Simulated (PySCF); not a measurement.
**C₉H₈: NMR shifts and electronic excitations in gas and solvents**

Aim: compute the NMR shifts and electronic excitations of C₉H₈ (`C#CC1=C[C@@]2(C)C=C[C@@H]12`), and see what a dielectric continuum does where one was used.

The runs use PySCF 2.14.0, with density-fitted response routines of our own; the level of theory stands in each step. All values are computed, except where a source is named. Atoms count from 0, in the outputs and in this text.

## Step 1: The starting structure

17 atoms, charge 0, multiplicity 1; geometry from: GFN2-xTB.

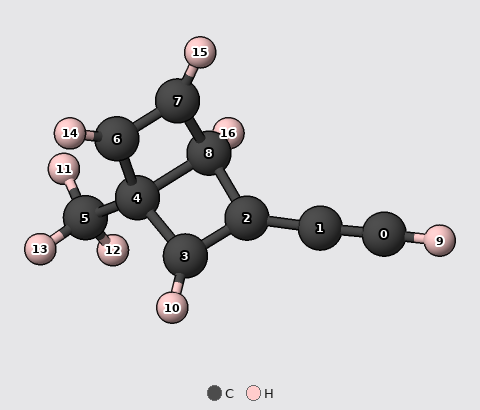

As it starts; carbon dark grey, hydrogen pink, atoms numbered.

## Step 2: Geometry optimisation at PBE0-D3(BJ)/def2-SVP

Job settings and geometry (Å):

```
{"job": {"xc": "PBE0", "basis": "def2-SVP", "d3": "d3bj", "grid": 1, "kind": "geom"}, "charge": 0, "multiplicity": 1}
C      3.646795     0.762262    -0.355602
C      2.523080     0.391413    -0.139967
C      1.196343     0.015345     0.075104
C      0.559625    -1.068208     0.540126
C     -0.817870    -0.452613     0.418186
C     -1.900601    -1.198866    -0.318651
C     -1.183672     0.419344     1.607711
C     -0.566174     1.497506     1.134757
C     -0.084572     0.817040    -0.123085
H      4.636281     1.064683    -0.527724
H      0.876080    -2.024410     0.911596
H     -2.750197    -0.544893    -0.504616
H     -1.524201    -1.566022    -1.271677
H     -2.236777    -2.047964     0.274663
H     -1.718548     0.183837     2.508775
H     -0.391302     2.492554     1.498956
H     -0.271286     1.271022    -1.089001
```

The log of the run:

```text
step   0  E = -346.93306030  max force = 0.019823
step   1  E = -346.93672337  max force = 0.003498
step   2  E = -346.93675323  max force = 0.000872
step   3  E = -346.93676906  max force = 0.001066
step   4  E = -346.93677235  max force = 0.000187
optimisation converged
```

Wall time 2.9 min (1 thread, shared host).

Step by step:

| step | energy from step 0 (eV) | largest force component (eV/Å) |
| --- | --- | --- |
| 0 | 0.0000 | 1.0193 |
| 1 | -0.0997 | 0.1799 |
| 2 | -0.1005 | 0.0448 |
| 3 | -0.1009 | 0.0548 |
| 4 | -0.1010 | 0.0096 |

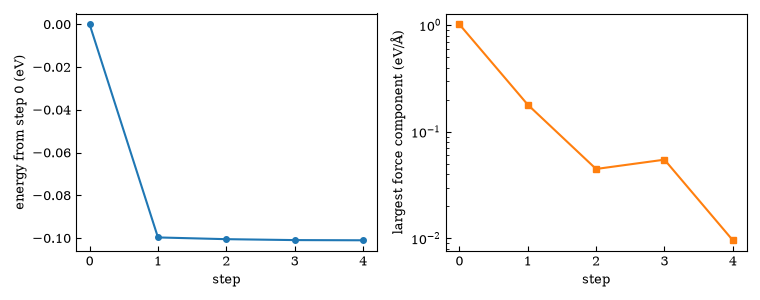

Energy and force, step by step.

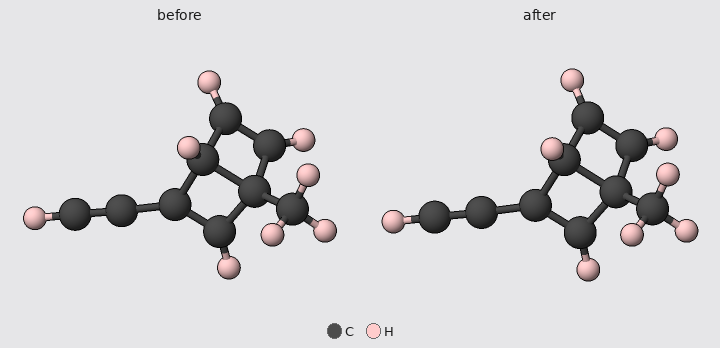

The geometry before (left) and after (right).

Close pairs (by a distance rule), those that changed most:

| bond | before (Å) | after (Å) | change (Å) |
| --- | --- | --- | --- |
| C0–H9 | 1.049 | 1.074 | +0.025 |
| C6–H14 | 1.074 | 1.094 | +0.020 |
| C3–H10 | 1.074 | 1.093 | +0.019 |
| C7–H15 | 1.074 | 1.093 | +0.019 |
| C1–C2 | 1.396 | 1.413 | +0.017 |
| C8–H16 | 1.083 | 1.100 | +0.016 |
| C5–H13 | 1.089 | 1.102 | +0.013 |
| C5–H11 | 1.088 | 1.101 | +0.013 |

The end geometry stands in the next job.

| at the end point | value |
| --- | --- |
| point group (found at 0.08 Å tolerance) | C1 |
| rotational constants (GHz, main isotopes) | 3.713, 1.202, 1.033 |
| dipole moment (D) | 0.66 |

## Step 3: Nuclear shieldings: PBE0/pcSseg-1 in acetone

Job settings and geometry (Å):

```
{"job": {"kind": "nmr", "xc": "PBE0", "basis": "pcSseg-1", "solvent": "acetone", "pop": true}, "charge": 0, "multiplicity": 1}
C      3.831439     0.319029    -0.489655
C      2.687952    -0.030564    -0.273188
C      1.341311    -0.390796    -0.043031
C      0.709635    -1.483360     0.435958
C     -0.679466    -0.864634     0.348238
C     -1.755266    -1.578129    -0.432802
C     -1.074220     0.016779     1.532992
C     -0.464873     1.110184     1.053087
C      0.047784     0.412578    -0.192499
H      4.846383     0.617371    -0.676141
H      1.066132    -2.449108     0.802570
H     -2.605099    -0.907244    -0.630987
H     -1.365515    -1.945412    -1.394395
H     -2.135794    -2.446016     0.129885
H     -1.619287    -0.205641     2.454530
H     -0.319324     2.124364     1.432661
H     -0.189473     0.823316    -1.184845
```

Method: GIAO PBE0/pcSseg-1 NMR shielding, non-relativistic, IEF-PCM acetone.

The log of the run:

```text
coarse grid: 14736 points
cycle   1  E = -347.0288739397  dE =  1.507e+00  |g| = 4.001e-01  |ddm| = 4.082e+00
cycle   2  E = -347.0399572734  dE = -1.108e-02  |g| = 3.569e-01  |ddm| = 9.506e-01
cycle   3  E = -347.0722359643  dE = -3.228e-02  |g| = 5.496e-02  |ddm| = 4.229e-01
cycle   4  E = -347.0727024947  dE = -4.665e-04  |g| = 3.417e-02  |ddm| = 1.005e-01
cycle   5  E = -347.0729729200  dE = -2.704e-04  |g| = 1.152e-02  |ddm| = 4.284e-02
cycle   6  E = -347.0730038693  dE = -3.095e-05  |g| = 2.540e-03  |ddm| = 1.196e-02
cycle   7  E = -347.0730052310  dE = -1.362e-06  |g| = 1.061e-03  |ddm| = 2.702e-03
final grid: 143848 points
cycle   8  E = -347.1311082197  dE = -3.619e-05  |g| = 7.144e-03  |ddm| = 7.068e-02
cycle   9  E = -347.1311058335  dE =  2.386e-06  |g| = 7.981e-03  |ddm| = 1.831e-02
cycle  10  E = -347.1311216563  dE = -1.582e-05  |g| = 1.193e-03  |ddm| = 9.247e-03
cycle  11  E = -347.1311219775  dE = -3.212e-07  |g| = 3.869e-04  |ddm| = 1.325e-03
cycle  12  E = -347.1311220104  dE = -3.289e-08  |g| = 1.272e-04  |ddm| = 4.010e-04
cycle  13  E = -347.1311220144  dE = -3.956e-09  |g| = 2.244e-05  |ddm| = 1.332e-04
cycle  14  E = -347.1311220145  dE = -1.039e-10  |g| = 9.419e-06  |ddm| = 2.846e-05
converged SCF energy = -347.1311220145

GIAO shielding tensors (ppm)
atom      isotropic    diamagn.    paramagn.     s11        s22        s33       span
  0 C       89.414     259.182    -169.768     33.444     45.253    189.547    156.103
  1 C      102.586     244.831    -142.244      1.192      4.868    301.699    300.508
  2 C       43.154     258.587    -215.434    -68.696     41.577    156.580    225.275
  3 C       17.605     247.758    -230.153    -99.324      6.187    145.952    245.277
  4 C      126.775     253.184    -126.409    102.548    130.224    147.552     45.003
  5 C      167.516     242.578     -75.061    157.050    159.861    185.637     28.587
  6 C       27.438     252.878    -225.440    -88.957     21.866    149.405    238.362
  7 C       32.520     252.350    -219.830    -88.561     26.300    159.821    248.382
  8 C      124.610     243.902    -119.292    105.194    127.004    141.634     36.440
  9 H       27.275      32.420      -5.144     23.545     23.815     34.467     10.921
 10 H       24.001      32.008      -8.007     22.271     23.779     25.952      3.682
 11 H       29.890      28.077       1.813     25.866     28.005     35.797      9.931
 12 H       29.927      28.094       1.833     25.720     28.372     35.689      9.968
 13 H       29.433      26.919       2.514     25.618     27.024     35.656     10.039
 14 H       24.299      31.170      -6.871     23.373     24.215     25.309      1.936
 15 H       24.211      30.235      -6.024     22.605     24.692     25.335      2.729
 16 H       27.644      29.813      -2.169     26.032     27.295     29.604      3.572
```

It took 88 s on 1 thread, shared host.

The references, computed at this level on geometries of the same kind, shield at (ppm): ¹H TMS 31.24, ¹³C TMS 185.4. Their shielding less the atom's gives the shift. The references are single molecules in the same continuum. Atoms listed in one row are averaged.

| atoms | environment | σ (ppm) | δ (ppm) |
| --- | --- | --- | --- |
| C3 | alkene CH | 17.6 | 167.8 |
| C6 | alkene CH | 27.4 | 158.0 |
| C7 | alkene CH | 32.5 | 152.9 |
| C2 | fully substituted alkene carbon | 43.2 | 142.3 |
| C0 | terminal alkyne carbon | 89.4 | 96.0 |
| C1 | alkyne carbon | 102.6 | 82.8 |
| C8 | allylic sp3 CH | 124.6 | 60.8 |
| C4 | allylic quaternary sp3 carbon | 126.8 | 58.7 |
| C5 | methyl carbon | 167.5 | 17.9 |
| H10 | hydrogen on an alkene CH | 24.00 | 7.24 |
| H15 | hydrogen on an alkene CH | 24.21 | 7.03 |
| H14 | hydrogen on an alkene CH | 24.30 | 6.94 |
| H9 | hydrogen on a terminal alkyne carbon | 27.28 | 3.97 |
| H16 | hydrogen on an allylic sp3 CH | 27.64 | 3.60 |
| H11, H12, H13 | hydrogen on a methyl carbon | 29.75 | 1.49 |

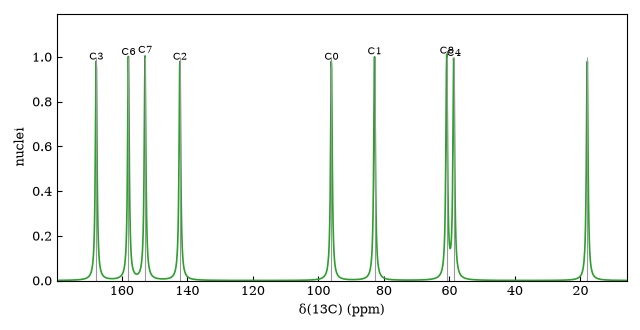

¹³C lines at the computed shifts, without couplings. Lines are broadened to a width of 0.60 ppm (Lorentzian).

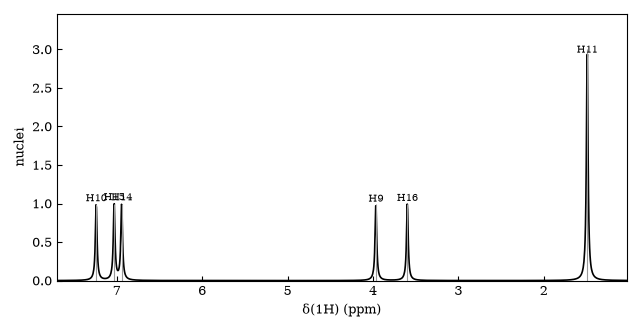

¹H lines at the computed shifts, without couplings. Lines are broadened to a width of 0.02 ppm (Lorentzian).

The run also stored atomic charges by several schemes (e):

| atoms | Mulliken | IAO | Hirshfeld | ESP fit |
| --- | --- | --- | --- | --- |
| C0 | -0.43 | -0.24 | -0.12 | -0.49 |
| C1 | 0.42 | -0.05 | -0.07 | 0.07 |
| C2 | -0.17 | -0.04 | -0.01 | -0.08 |
| C3 | 0.04 | -0.14 | -0.03 | -0.29 |
| C4 | -0.45 | 0.04 | 0.02 | 0.40 |
| C5 | -0.12 | -0.42 | -0.12 | -0.60 |
| C6 | -0.01 | -0.16 | -0.05 | -0.30 |
| C7 | -0.07 | -0.16 | -0.05 | -0.28 |
| C8 | -0.08 | -0.12 | -0.03 | 0.11 |

Hirshfeld charges:

C0 -0.12; C1 -0.07; C2 -0.01; C3 -0.03; C4 0.02; C5 -0.12; C6 -0.05; C7 -0.05; C8 -0.03; H9 0.11; H10 0.06; H11 0.04; H12 0.04; H13 0.05; H14 0.06; H15 0.06; H16 0.05

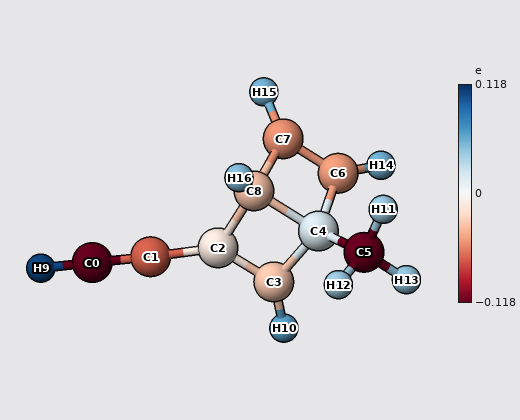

Hirshfeld charges, as colours on the atoms.

Mayer bond orders: C0–C1 2.27, C1–C2 0.96, C2–C3 1.68, C3–C4 0.98, C4–C5 1.02, C4–C6 0.97, C6–C7 1.79, C7–C8 1.00, C8–C2 0.98, C8–C4 0.93.

Ring of atoms C2, C3, C4, C8: NICS(0) -3.3, NICS(1) -2.5, NICS(1)zz -2.0 ppm (means of both faces).

Ring of atoms C4, C6, C7, C8: NICS(0) -1.3, NICS(1) -2.3, NICS(1)zz -1.7 ppm (means of both faces).

## Step 4: NMR shieldings: PBE0/pcSseg-1 in water

The job, as its differences from that of step 3:

```diff
@@ -1,2 +1,2 @@
-{"job": {"kind": "nmr", "xc": "PBE0", "basis": "pcSseg-1", "solvent": "acetone", "pop": true}, "charge": 0, "multiplicity": 1}
+{"job": {"kind": "nmr", "xc": "PBE0", "basis": "pcSseg-1", "solvent": "water", "pop": false}, "charge": 0, "multiplicity": 1}
 C      3.831439     0.319029    -0.489655
```

With the program's defaults for keys left out, this is: GIAO PBE0/pcSseg-1 NMR shielding, non-relativistic, IEF-PCM water.

The log of the run:

```text
coarse grid: 14736 points
cycle   1  E = -347.0294259896  dE =  1.507e+00  |g| = 3.995e-01  |ddm| = 4.082e+00
cycle   2  E = -347.0405833807  dE = -1.116e-02  |g| = 3.559e-01  |ddm| = 9.445e-01
cycle   3  E = -347.0726441544  dE = -3.206e-02  |g| = 5.517e-02  |ddm| = 4.202e-01
cycle   4  E = -347.0731130916  dE = -4.689e-04  |g| = 3.443e-02  |ddm| = 9.999e-02
cycle   5  E = -347.0733875342  dE = -2.744e-04  |g| = 1.150e-02  |ddm| = 4.230e-02
cycle   6  E = -347.0734183189  dE = -3.078e-05  |g| = 2.524e-03  |ddm| = 1.181e-02
cycle   7  E = -347.0734196740  dE = -1.355e-06  |g| = 1.042e-03  |ddm| = 2.695e-03
final grid: 143848 points
cycle   8  E = -347.1315196132  dE = -3.626e-05  |g| = 7.122e-03  |ddm| = 7.076e-02
cycle   9  E = -347.1315174436  dE =  2.170e-06  |g| = 7.903e-03  |ddm| = 1.822e-02
cycle  10  E = -347.1315330226  dE = -1.558e-05  |g| = 1.127e-03  |ddm| = 9.161e-03
cycle  11  E = -347.1315333077  dE = -2.850e-07  |g| = 3.699e-04  |ddm| = 1.260e-03
cycle  12  E = -347.1315333372  dE = -2.955e-08  |g| = 1.292e-04  |ddm| = 3.837e-04
cycle  13  E = -347.1315333413  dE = -4.088e-09  |g| = 2.243e-05  |ddm| = 1.334e-04
cycle  14  E = -347.1315333414  dE = -1.015e-10  |g| = 9.308e-06  |ddm| = 2.826e-05
converged SCF energy = -347.1315333414

GIAO shielding tensors (ppm)
atom      isotropic    diamagn.    paramagn.     s11        s22        s33       span
  0 C       89.338     259.108    -169.770     33.240     45.109    189.664    156.424
  1 C      102.598     244.942    -142.344      1.197      4.924    301.673    300.476
  2 C       43.272     258.609    -215.337    -68.521     41.707    156.630    225.151
  3 C       17.332     247.719    -230.386    -99.629      5.645    145.980    245.609
  4 C      126.725     253.167    -126.441    102.474    130.140    147.562     45.088
  5 C      167.565     242.568     -75.003    157.080    159.941    185.675     28.595
  6 C       27.319     252.861    -225.543    -89.110     21.625    149.442    238.552
  7 C       32.512     252.357    -219.844    -88.555     26.224    159.868    248.423
  8 C      124.605     243.917    -119.312    105.174    126.991    141.649     36.475
  9 H       27.242      32.392      -5.150     23.501     23.769     34.456     10.955
 10 H       23.979      31.996      -8.017     22.249     23.756     25.933      3.684
 11 H       29.888      28.066       1.822     25.863     28.003     35.799      9.937
 12 H       29.927      28.085       1.842     25.716     28.372     35.692      9.976
 13 H       29.421      26.898       2.522     25.601     27.009     35.652     10.051
 14 H       24.283      31.161      -6.878     23.358     24.198     25.293      1.935
 15 H       24.201      30.231      -6.030     22.597     24.682     25.324      2.727
 16 H       27.633      29.797      -2.164     26.017     27.283     29.598      3.580
```

Wall time 81 s (1 thread, shared host).

In short: δ C3 168.2, C6 158.2, C7 153.0, C2 142.2, H10 7.26, H15 7.04 ppm.

(Continued in part 2 of 2.)
